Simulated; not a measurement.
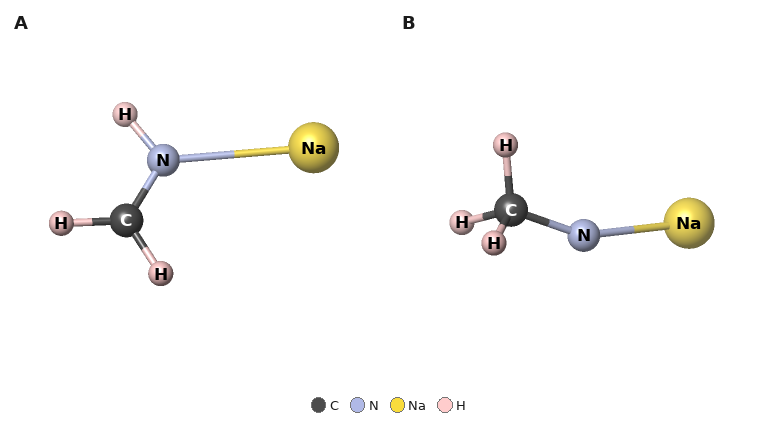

2 stationary structures of one formula. Charge 0, doublet. Geometries: PBE0-D4/def2-TZVP. Electronic energies: PBE0-D4/def2-TZVPP, without zero-point energy. No frequency run is at hand to confirm each as a minimum.

Which structure is the most stable?

Answer. A is lowest (Cs); B lies 134.7 kJ/mol above it.

Timing: of two timed runs behind this (PBE0-D4/def2-TZVPP), the shorter needed 2.4 s of wall time and the longer 4.5 s, on 2 threads of Intel Xeon 6975P-C. Shared hosts; development build.
